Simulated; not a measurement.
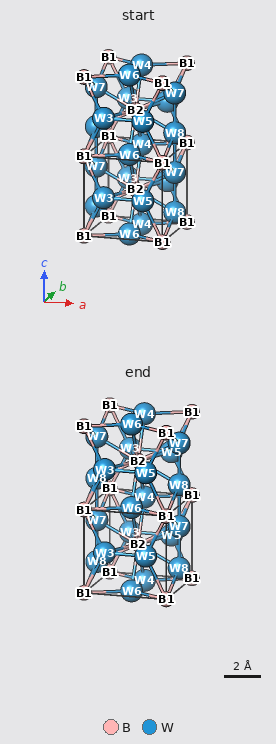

The structure of solid BW3 (a generated structure, set up in Pm-3n) (coarse preliminary run) before (top) and after (bottom) a relaxation, at one scale.

Style: ball-and-stick. Shown: the cell of the calculation, repeated 1 × 1 × 2 with one cell outlined, slightly off an axis.

Theory: DFT PBE, scalar-relativistic, plane waves, PAW. Set-up: plane-wave cutoff 420 eV; k-point mesh 4 × 4 × 4; occupations gaussian; smearing width 0.1 eV; no spin polarisation; cell and atoms relaxed; force threshold 0.04 eV/Å; at most 70 steps.

Summarise the run.

The atoms keep their places relative to the cell (all moves are under 0.005 Å). Cell: a = b = c 4.589 → 4.813 Å (+4.9 %). Volume +15.3 %. Among the contacts that change: W3–W4 2.810 → 2.947 Å, B1–W3 2.566 → 2.691 Å, W3–W5 2.295 → 2.407 Å. The space group stays Pm-3n (No. 223). After 1 accepted move (2 points after the start) the energy has fallen by 279 meV per atom. All forces vanish by symmetry, so only the cell relaxes. The pressure goes from 54.70 to −0.29 GPa. The SCF was repeated once at an unchanged geometry on a basis and grid sized afresh for the cell, which shifted the energy by 1.6 meV per atom at most.

The PBE cell relaxation behind this (8 atoms in its input) took 14 s of wall time on one thread of Arm Neoverse V1, with a peak memory of 0.37 GiB. Command: `dft run input.yaml --threads 1 --pin off --max-ram 2560MiB --backend cpu --events-out ev --progress --plain --runs-dir out`. The host was shared, and the program was a development build.
